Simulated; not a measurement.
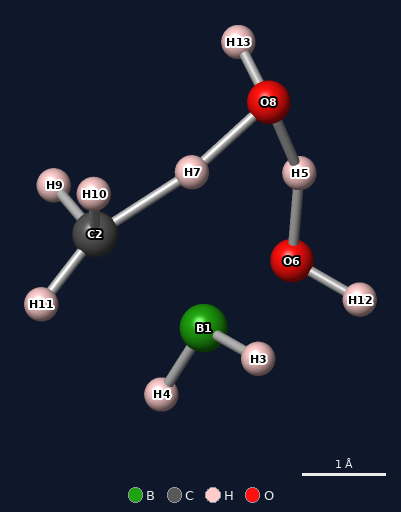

Starting structure of CH9BO2. A ball-and-stick model, seen at a tilt.

The reaction that was planned forms B1–O6, H5–O8, C2–H7 and breaks B1–C2, H5–O6, H7–O8 (atoms numbered from 1 in input order).

The calculation used an electronic-structure code, RKS PBE0-D4/def2-SVP.

The input:
```yaml
crystal:
  periodic: [false, false, false]
  atoms:
    - {symbol: B, position_ang: [-0.791800, -0.783200, 0.278900]}
    - {symbol: C, position_ang: [0.371500, 0.284500, 1.249600]}
    - {symbol: H, position_ang: [-0.298800, -1.834300, 0.077400]}
    - {symbol: H, position_ang: [-1.834600, -0.761600, 0.821600]}
    - {symbol: H, position_ang: [0.062800, 0.261100, -1.530400]}
    - {symbol: O, position_ang: [-1.138700, -0.084800, -1.286100]}
    - {symbol: H, position_ang: [0.835800, 0.311400, -0.070400]}
    - {symbol: O, position_ang: [1.265900, 0.575900, -1.242100]}
    - {symbol: H, position_ang: [0.131800, 1.346100, 1.277400]}
    - {symbol: H, position_ang: [1.446400, 0.114700, 1.382800]}
    - {symbol: H, position_ang: [-0.028500, -0.118600, 2.180700]}
    - {symbol: H, position_ang: [-1.340200, -0.842300, -1.832900]}
    - {symbol: H, position_ang: [1.318400, 1.531200, -1.306500]}
basis:
  gaussian: {orbitals: def2-SVP}
hamiltonian: {xc: pbe0, dispersion: d4}
relax: {f_tol: 0.08, max_steps: 120, escape_saddle: false, constraints: [{distance: [0, 5]}, {distance: [4, 7]}, {distance: [1, 6]}, {distance: [0, 1]}, {distance: [4, 5]}, {distance: [6, 7]}]}
```

Predict the outcome.

Answer. The optimiser took 8 steps. H10 moves most after the best rigid fit: 0.35 Å. By element the largest moves are H 0.35 Å, O 0.16 Å, C 0.07 Å, B 0.02 Å. Some distances before and after: B1–H3 1.178 → 1.213 Å, C2–H10 1.096 → 1.107 Å, C2–H11 1.091 → 1.101 Å, O6–H12 0.956 → 0.965 Å. Among the angles between lasting bonds that change: H7–C2–H11 159.1° → 140.9°, H7–C2–H9 94.5° → 109.5°, H7–C2–H10 78.0° → 70.9°. The run took roughly 25 core-seconds on a shared host.

Final geometry:

```xyz
13

B    -0.7853   -0.7745    0.2607
C     0.3232    0.3355    1.2479
H    -0.2348   -1.8309    0.0305
H    -1.8196   -0.7540    0.8857
H     0.0824    0.2476   -1.5574
O    -1.1324   -0.0094   -1.2727
H     0.8228    0.2373   -0.0558
O     1.3017    0.4247   -1.2234
H    -0.1338    1.3237    1.3924
H     1.4251    0.4414    1.2737
H     0.1255   -0.2850    2.1358
H    -1.4300   -0.7327   -1.8378
H     1.4552    1.3764   -1.2796
```

After the run, drawn alike:

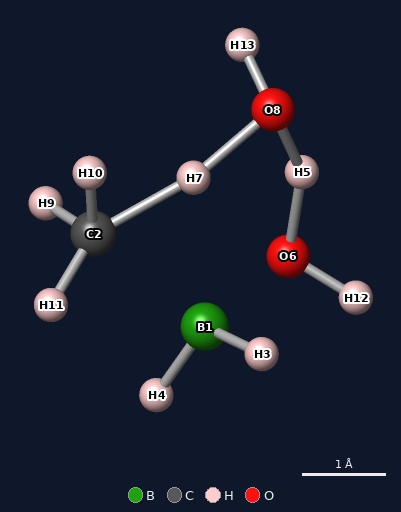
